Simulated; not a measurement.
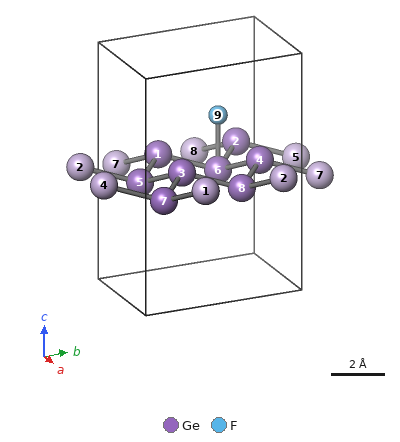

The starting structure (ball-and-stick view of the cell of the calculation, with the vacuum cut short, seen slightly off an axis; neighbours outside the cell are drawn fainter; atoms are numbered from 1 in the order of the input). An atom can appear more than once, as a periodic image. Near neighbours in the periodic cell (some may lie outside the picture): Ge has 3 Ge at 2.42 Å; Ge has 1 F at 2.10 Å and 3 Ge at 2.42 Å; F has 1 Ge at 2.10 Å.

Geometry relaxation, with input and output: Ge8F (part 1 of 3)

Ge8F (slab, 9 atoms in the cell), computed with DFT PBE+D3(BJ), scalar-relativistic, plane waves, PAW, PAW set soft_1, spin-polarised.

The input holds or restrains some coordinates. Forces given for the steps count only the free coordinates. Figures and captions count atoms from 1; the log counts them from 0 in places.

## What the program printed
```
Engine: dft, aarch64-unknown-linux-gnu
Pseudopotentials: kind: paw
Pseudopotential: Ge, paw, valence charge 14, recommended cutoff 420 eV (normal), [file]
Pseudopotential: F, paw, valence charge 7, recommended cutoff 420 eV (normal), [file]
Functional definition: PBE
  parameter kappa = 0.804
  parameter beta = 0.06672455060314922
  exchange = pbe_x(kappa = kappa, mu = beta*pi^2/3)
  correlation = pbe_c(beta = beta)
Crystal: 9 atoms, lattice volume = 907.228 Å³
Basis set: ecut = 420 eV, 17785 PW (Γ), exchange–correlation on 108×108×240 points (8 copies of the dense FFT grid, shifted against one another)
Bands: 72, of which v1, the nominal top of the filled ones, is band 60 counted from 1 (59 counted from 0)
Symmetry: 6 space group operations
k-points: 7 of 36 (time reversal used)
Non-local potential: Ge, projectors of the file, l = 0: 2, l = 1: 2, l = 2: 3, l = 3: 1
Non-local potential: F, projectors of the file, l = 0: 2, l = 1: 2, l = 2: 1
PAW form: soft (Blöchl's): semilocal exchange-correlation on the pseudo side does not see the compensation charge
PAW one-centre angular grid: Ge, 590 points (default); XC on 64 Gauss nodes
PAW one-centre angular grid: F, 110 points (default); XC on 64 Gauss nodes
Initial density: superposition of atomic densities (neutral atoms: chi_scale 0, normalization atom)
Starting moments: Σ|m| = 1 μB on 1 of 9 sites
Initial wavefunctions: pseudopotential atomic-orbital guess
Functional: x = pbe(κ = 0.804, μ = 0.2195149727645171), c = pbe(β = 0.06672455060314922)
SCF iter   1: F=—  HF=-35166.185877 eV  |F-HF|=—  |Δ(HF+E_count)|=         —  Δρ=2.21e-2 (↑7.77e-3 ↓2.21e-2)  dr2=6.11e0  dr2_m=1.07e0  M=0.053 μB ∫|m|=0.181 μB  β_m=0.30  ethr=3.10e-3  p=-0.000 e·Å  D=-6.01e-7 V/Å  ΔV_dip=0.00 eV  dr2_dipole=1.29e-1  V_vac-E_F(+/−)=6.07/6.07 eV  ⟨swp⟩=8.1  Hψ=4030  notcnv=0  defer=5
efield: sawtooth ramp at fractional position 0.7919 (placed from the atoms, in the widest stretch of the axis that holds none; the zero of the levels goes with the place), width 0.0400; the density the first Hamiltonian is built on has a dipole p = -0.000 e·Å; the dipole correction subtracts the counter field D = -6.01e-7 V/Å, which shifts the + side's vacuum level by +0.00 eV against the − side's; the planar-averaged density in the ramp window peaks in size at 9.3e-7 e/Å³
preconditioner: auto → LDOS  [metal: Δε(μ)=0.037 eV  Ē_g=8.402 eV  σ=0.100 eV  W_gap=0.20  n_scr=112 (ndim 8)  ℏωp=7.5 eV  f_vac=0.694  D(μ)=2.59/eV (n_scr^D=2)]
spin=Collinear: LDOS preconditioning applied to the charge; magnetization (m = ρ↑ − ρ↓) channel mixes plain (no charge-response kernel on spin).
SCF iter   2: F=—  HF=-35165.240130 eV  |F-HF|=—  |Δ(HF+E_count)|=   9.46e-1  Δρ=1.34e-2 (↑6.31e-3 ↓1.34e-2)  dr2=2.18e0  dr2_m=5.25e-1  M=0.063 μB ∫|m|=0.176 μB  β_m=0.30  ethr=3.10e-3  p=-0.088 e·Å  D=-1.76e-2 V/Å  ΔV_dip=0.29 eV  dr2_dipole=4.23e-2  V_vac-E_F(+/−)=5.89/5.61 eV  ⟨swp⟩=2.3  Hψ=1451  notcnv=0  defer=64  κ⁻¹=1.0e0(r=1)
SCF iter   3: F=—  HF=-35164.795094 eV  |F-HF|=—  |Δ(HF+E_count)|=   4.45e-1  Δρ=7.69e-3 (↑7.69e-3 ↓4.37e-3)  dr2=2.06e-1  dr2_m=2.42e-1  M=0.098 μB ∫|m|=0.203 μB  β_m=0.30  ethr=1.83e-3  p=-0.217 e·Å  D=-4.33e-2 V/Å  ΔV_dip=0.70 eV  dr2_dipole=8.26e-4  V_vac-E_F(+/−)=5.58/4.88 eV  ⟨swp⟩=3.0  Hψ=1539  notcnv=0  defer=74  κ⁻¹=7.0e-3(r=2)
SCF iter   4: F=—  HF=-35164.915360 eV  |F-HF|=—  |Δ(HF+E_count)|=   1.20e-1  Δρ=6.31e-3 (↑2.59e-3 ↓6.31e-3)  dr2=1.96e-1  dr2_m=1.52e-1  M=0.065 μB ∫|m|=0.148 μB  β_m=0.30  ethr=1.74e-4  p=-0.211 e·Å  D=-4.20e-2 V/Å  ΔV_dip=0.68 eV  dr2_dipole=4.16e-3  V_vac-E_F(+/−)=5.57/4.89 eV  ⟨swp⟩=2.0  Hψ=1536  notcnv=0  defer=74  κ⁻¹=2.9e-3(r=3)
SCF iter   5: F=—  HF=-35164.899564 eV  |F-HF|=—  |Δ(HF+E_count)|=   1.58e-2  Δρ=3.31e-3 (↑3.03e-3 ↓3.31e-3)  dr2=4.83e-3  dr2_m=8.22e-2  M=0.064 μB ∫|m|=0.133 μB  β_m=0.30  ethr=1.64e-4  p=-0.246 e·Å  D=-4.91e-2 V/Å  ΔV_dip=0.79 eV  dr2_dipole=5.28e-8  V_vac-E_F(+/−)=5.48/4.68 eV  ⟨swp⟩=2.0  Hψ=1306  notcnv=0  defer=74  κ⁻¹=3.9e-4(r=4)
SCF iter   6: F=—  HF=-35164.919549 eV  |F-HF|=—  |Δ(HF+E_count)|=   2.00e-2  Δρ=2.49e-3 (↑2.35e-3 ↓2.49e-3)  dr2=6.39e-4  dr2_m=4.86e-2  M=0.053 μB ∫|m|=0.111 μB  β_m=0.30  ethr=4.06e-6  p=-0.249 e·Å  D=-4.96e-2 V/Å  ΔV_dip=0.80 eV  dr2_dipole=1.26e-5  V_vac-E_F(+/−)=5.47/4.66 eV  ⟨swp⟩=2.0  Hψ=1438  notcnv=0  defer=74  κ⁻¹=1.3e-5(r=5)
SCF iter   7: F=—  HF=-35164.927147 eV  |F-HF|=—  |Δ(HF+E_count)|=   7.60e-3  Δρ=1.94e-3 (↑1.94e-3 ↓1.79e-3)  dr2=3.65e-4  dr2_m=2.88e-2  M=0.045 μB ∫|m|=0.093 μB  β_m=0.41  ethr=5.37e-7  p=-0.252 e·Å  D=-5.03e-2 V/Å  ΔV_dip=0.81 eV  dr2_dipole=4.17e-6  V_vac-E_F(+/−)=5.46/4.64 eV  ⟨swp⟩=2.5  Hψ=1515  notcnv=0  defer=74
Mixer restart at iter 7: flushing history
spin-set hold released at iteration 7 (site moments contracting): the magnetisation degrees of freedom join the quasi-Newton model from the next iteration; the mixer history was flushed
SCF iter   8: F=—  HF=-35164.931856 eV  |F-HF|=—  |Δ(HF+E_count)|=   4.71e-3  Δρ=1.31e-3 (↑1.31e-3 ↓1.23e-3)  dr2=1.36e-4  dr2_m=1.34e-2  M=0.036 μB ∫|m|=0.076 μB  β_m=0.64  ethr=3.07e-7  p=-0.252 e·Å  D=-5.02e-2 V/Å  ΔV_dip=0.81 eV  dr2_dipole=9.24e-7  V_vac-E_F(+/−)=5.46/4.64 eV  ⟨swp⟩=2.4  Hψ=1214  notcnv=0  defer=74
density mixer auto → msr1: a metal under ldos (density of states about μ 0.40 of a free-electron gas's, 112 screened modes)
SCF iter   9: F=—  HF=-35164.936709 eV  |F-HF|=—  |Δ(HF+E_count)|=   4.85e-3  Δρ=8.56e-5 (↑8.56e-5 ↓6.88e-5)  dr2=8.99e-6  dr2_m=4.77e-5  M=0.012 μB ∫|m|=0.025 μB  β_m=0.82  ethr=1.14e-7  p=-0.252 e·Å  D=-5.03e-2 V/Å  ΔV_dip=0.81 eV  dr2_dipole=1.02e-7  V_vac-E_F(+/−)=5.46/4.64 eV  ⟨swp⟩=3.1  Hψ=2045  notcnv=0  defer=74
SCF iter  10: F=—  HF=-35164.936972 eV  |F-HF|=—  |Δ(HF+E_count)|=   2.63e-4  Δρ=3.95e-5 (↑2.42e-5 ↓3.95e-5)  dr2=1.11e-5  dr2_m=4.81e-6  M=0.006 μB ∫|m|=0.011 μB  β_m=0.80  ethr=7.55e-9  p=-0.252 e·Å  D=-5.02e-2 V/Å  ΔV_dip=0.81 eV  dr2_dipole=1.73e-7  V_vac-E_F(+/−)=5.46/4.64 eV  ⟨swp⟩=21.8  Hψ=10489  notcnv=0
SCF iter  11: F=—  HF=-35164.936994 eV  |F-HF|=—  |Δ(HF+E_count)|=   2.23e-5  Δρ=1.31e-5 (↑1.31e-5 ↓1.12e-5)  dr2=1.14e-6  dr2_m=8.87e-7  M=0.004 μB ∫|m|=0.007 μB  β_m=0.81  ethr=7.55e-9  p=-0.252 e·Å  D=-5.02e-2 V/Å  ΔV_dip=0.81 eV  dr2_dipole=1.32e-8  V_vac-E_F(+/−)=5.46/4.64 eV  ⟨swp⟩=16.2  Hψ=8676  notcnv=0
SCF iter  12: F=—  HF=-35164.936997 eV  |F-HF|=—  |Δ(HF+E_count)|=   2.73e-6  Δρ=6.17e-6 (↑5.90e-6 ↓6.17e-6)  dr2=5.24e-8  dr2_m=2.98e-7  M=0.002 μB ∫|m|=0.004 μB  β_m=0.90  ethr=9.61e-10  p=-0.252 e·Å  D=-5.02e-2 V/Å  ΔV_dip=0.81 eV  dr2_dipole=6.04e-10  V_vac-E_F(+/−)=5.46/4.64 eV  ⟨swp⟩=14.1  Hψ=7459  notcnv=0
SCF iter  13: F=—  HF=-35164.936998 eV  |F-HF|=—  |Δ(HF+E_count)|=   1.25e-6  Δρ=3.17e-6 (↑3.17e-6 ↓2.98e-6)  dr2=1.36e-7  dr2_m=6.20e-8  M=0.001 μB ∫|m|=0.002 μB  β_m=0.84  ethr=4.40e-11  p=-0.252 e·Å  D=-5.02e-2 V/Å  ΔV_dip=0.81 eV  dr2_dipole=7.64e-10  V_vac-E_F(+/−)=5.46/4.64 eV  ⟨swp⟩=12.4  Hψ=7246  notcnv=0
SCF iter  14: F=-35164.936999 eV  HF=-35164.936999 eV  |F-HF|=2.34e-8  |Δ(HF+E_count)|=   4.39e-7  Δρ=9.68e-7 (↑9.49e-7 ↓9.68e-7)  dr2=3.43e-9  dr2_m=7.20e-9  M=0.000 μB ∫|m|=0.001 μB  ethr=4.40e-11  p=-0.252 e·Å  D=-5.02e-2 V/Å  ΔV_dip=0.81 eV  dr2_dipole=7.54e-11  V_vac-E_F(+/−)=5.46/4.64 eV  ⟨swp⟩=12.5  Hψ=6996  notcnv=0
WARN: the starting moments were not kept: the SCF closed with an absolute magnetisation of 6.9e-4 μB, where they sum to 1 μB in size (1 site). That is at most 0.1 of that sum. Measured as dr2_m measures the in/out step, that magnetisation stands 1.4e-8 eV from none, at or under the dr2_threshold of 1.6e-5 eV: it is no larger than a step whose dr2_m would equal this threshold. The system may hold no moment; this SCF shows only that its start led to no more than that. To try another start: raise the starting moments (crystal.atoms[].spin, magnetization.per_species, magnetization.initial_magnetization, or on a non-collinear deck that types none of these the spinor_matrix: blocks that start its atoms; where the total moment is fixed, keep their sum and leave initial_magnetization as it is; typed ones take the place of any that the run laid by itself, positive ones on a crystal's lanthanoids without a Hubbard term where scf.initial_density.shell_occupations: [] is typed) or, if the notice of its spin-set hold's release reads "site moments contracting" or "site moments show no strong build", lengthen the hold (scf.mixing.spin_hold: { on: { confirm: 4 } }). Each may lead to a state that holds a moment. A second SCF, from the converged charge density, with the starting moments and any scf.initial_density.shell_occupations laid on it anew, would have followed, and was not run: the deck does not ask for one (magnetization.retry_lost_moments is false, the default). To let it run, set magnetization.retry_lost_moments: true and run the deck again, where that key's refused combinations let it; where memory then withholds it, that run's warning says so.
SCF 1 converged in 14 iterations: F = -35164.936999 eV  dr2 = 3.43e-9
  greatest PAW one-centre occupation: 0.998 electrons in one spin orbital (limit 2), on the Ge atom at site 5 (counted from 0), in its partial waves of l = 2
relax step   1: F+E_penalty+E_count = -35164.93699858 eV  Δ(F+E_penalty+E_count) = +0.000e0 eV  max|allowed force component| = 4.062e-1 eV/Å  Δτ_max = 0.0000 Å  (14 SCF iters, dr2 threshold 1.56e-5 eV, accepted)
Initial density: handed on by an earlier stage of this run
Starting moments: Σ|m| = 1 μB on 1 of 9 sites; this step starts from the density that it was given
Initial wavefunctions: those handed on with the density
iter 1 solved again at ethr=2.34e-6 eV; its pass at ethr=3.10e-3 eV (dr2=2.79e-3 eV) is discarded
SCF iter   1: F=—  HF=-35164.943765 eV  |F-HF|=—  |Δ(HF+E_count)|=         —  Δρ=1.00e-3 (↑6.81e-4 ↓1.00e-3)  dr2=2.83e-3  dr2_m=5.03e-3  M=0.004 μB ∫|m|=0.011 μB  β_m=0.30  ethr=2.34e-6  p=-0.252 e·Å  D=-5.02e-2 V/Å  ΔV_dip=0.81 eV  dr2_dipole=2.09e-4  V_vac-E_F(+/−)=5.45/4.64 eV  ⟨swp⟩=2.0  Hψ=2690  notcnv=0  defer=33
efield: sawtooth ramp at fractional position 0.7919 (handed on by an earlier solve), width 0.0400; the density the first Hamiltonian is built on has a dipole p = -0.252 e·Å; the dipole correction subtracts the counter field D = -5.02e-2 V/Å, which shifts the + side's vacuum level by +0.81 eV against the − side's; the planar-averaged density in the ramp window peaks in size at 1.2e-6 e/Å³
preconditioner: auto → Resta (q_TF=auto, 1.945 Å⁻¹)  ε∞=1.4  [insulator: Δε(μ)=0.181 eV  Ē_g=21.243 eV  σ=0.100 eV  W_gap=0.50  n_scr=112 (ndim 8)  ℏωp=13.4 eV  f_vac=0.714  D(μ)=3.60/eV (n_scr^D=4)  ε∞_Penn≈1.4  vacuum switching on, ρ_ref=3.3e-2 e/Å³]
spin=Collinear: Resta preconditioning applied to the charge; magnetization (m = ρ↑ − ρ↓) channel mixes plain (no charge-response kernel on spin).
SCF iter   2: F=—  HF=-35164.944579 eV  |F-HF|=—  |Δ(HF+E_count)|=   8.15e-4  Δρ=7.10e-4 (↑5.22e-4 ↓7.10e-4)  dr2=9.63e-4  dr2_m=2.68e-3  M=0.003 μB ∫|m|=0.008 μB  β_m=0.30  ethr=2.34e-6  p=-0.241 e·Å  D=-4.81e-2 V/Å  ΔV_dip=0.78 eV  dr2_dipole=8.39e-6  V_vac-E_F(+/−)=5.43/4.65 eV  ⟨swp⟩=2.0  Hψ=1153  notcnv=0  defer=33  κ⁻¹=1.0e0(r=1)
density mixer auto → broyden: gapped, with many states about μ (density of states about μ 0.40 of a free-electron gas's, 112 screened modes)
SCF iter   3: F=—  HF=-35164.945338 eV  |F-HF|=—  |Δ(HF+E_count)|=   7.59e-4  Δρ=4.18e-4 (↑3.55e-4 ↓4.18e-4)  dr2=3.46e-4  dr2_m=1.11e-3  M=0.003 μB ∫|m|=0.006 μB  β_m=0.60  ethr=8.09e-7  p=-0.243 e·Å  D=-4.86e-2 V/Å  ΔV_dip=0.79 eV  dr2_dipole=3.18e-5  V_vac-E_F(+/−)=5.43/4.64 eV  ⟨swp⟩=2.0  Hψ=1210  notcnv=0  defer=33  κ⁻¹=3.8e-1(r=2)
SCF iter   4: F=—  HF=-35164.945931 eV  |F-HF|=—  |Δ(HF+E_count)|=   5.93e-4  Δρ=8.22e-5 (↑8.22e-5 ↓2.13e-5)  dr2=3.26e-5  dr2_m=1.81e-5  M=0.001 μB ∫|m|=0.002 μB  β_m=0.61  ethr=2.91e-7  p=-0.238 e·Å  D=-4.75e-2 V/Å  ΔV_dip=0.77 eV  dr2_dipole=7.71e-7  V_vac-E_F(+/−)=5.41/4.64 eV  ⟨swp⟩=2.0  Hψ=1210  notcnv=0  defer=33  κ⁻¹=1.3e-2(r=3)
iter 5 did not close the SCF: its close was put off for a magnetic moment that had not settled (scf_convergence_deferred on its scf_iter line)
SCF iter   5: F=-35164.945925 eV  HF=-35164.945926 eV  |F-HF|=1.31e-6  |Δ(HF+E_count)|=   4.96e-6  Δρ=2.23e-5 (↑2.23e-5 ↓8.66e-6)  dr2=3.88e-6  dr2_m=5.93e-7  M=0.001 μB ∫|m|=0.001 μB  β_m=0.67  ethr=8.67e-9  p=-0.239 e·Å  D=-4.77e-2 V/Å  ΔV_dip=0.77 eV  dr2_dipole=2.89e-8  V_vac-E_F(+/−)=5.41/4.64 eV  ⟨swp⟩=17.1  Hψ=8586  notcnv=0  κ⁻¹=2.2e-3(r=4)
SCF iter   6: F=-35164.945926 eV  HF=-35164.945925 eV  |F-HF|=4.82e-7  |Δ(HF+E_count)|=   8.05e-7  Δρ=4.76e-6 (↑4.76e-6 ↓4.57e-6)  dr2=2.05e-7  dr2_m=7.19e-9  M=0.000 μB ∫|m|=0.001 μB  ethr=3.26e-9  p=-0.240 e·Å  D=-4.78e-2 V/Å  ΔV_dip=0.77 eV  dr2_dipole=2.23e-10  V_vac-E_F(+/−)=5.42/4.64 eV  ⟨swp⟩=9.5  Hψ=7009  notcnv=0
the starting moments were not kept: the SCF closed with an absolute magnetisation of 5.9e-4 μB, where they sum to 1 μB in size (1 site). That is at most 0.1 of that sum. Measured as dr2_m measures the in/out step, that magnetisation stands 1.7e-8 eV from none, at or under the dr2_threshold of 1.0e-5 eV: it is no larger than a step whose dr2_m would equal this threshold.
SCF 2 converged in 6 iterations: F = -35164.945926 eV  dr2 = 2.05e-7
relax step   2: F+E_penalty+E_count = -35164.94592578 eV  Δ(F+E_penalty+E_count) = -8.927e-3 eV  max|allowed force component| = 2.262e-1 eV/Å  Δτ_max = 0.0280 Å  (6 SCF iters, dr2 threshold 1.03e-5 eV, accepted)
```

The PBE+D3(BJ) relaxation behind this (9 atoms in its input) needed 2 min of wall time on 4 threads of Arm Neoverse V1, with a peak memory of 2 GiB. The command was `dft run input.yaml --threads 4 --pin off --max-ram 12288MiB --backend cpu --events-out ev --progress --plain --runs-dir out`. The host was shared, so the time is rough. The program was a development build.
